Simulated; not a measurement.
# Amorphous SiO₀.₄₆N₁.₀₃: density of states

Amorphous SiO₀.₄₆N₁.₀₃. The cell has 87 atoms. It was melted and quenched with a machine-learned potential, then relaxed with the functional used here. Computed with PBE (a plane-wave cutoff of 420 eV and the Γ point alone). The curves show what each element contributes.

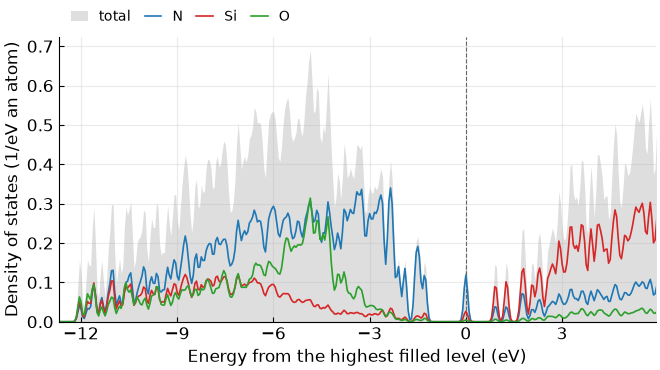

Filled and empty levels are 0.9 eV apart. Only the Γ point was run; other k-points may narrow this a little. The uppermost 1.5 eV of filled states are mostly N p (about 80 %). The coloured curves come from projections on atomic orbitals, which miss part of the empty states. Gaps from PBE are as a rule too small. Another cell of the same composition would give somewhat different levels, above all at the edges of the gap, where single levels can stand apart from the rest.

Cost of the run (SCF and DOS, PBE, Si35N36O16, 87 atoms, k-mesh 1×1×1, cutoff 420 eV): 15 s of wall time on 4 threads of Arm Neoverse V2, shared host.
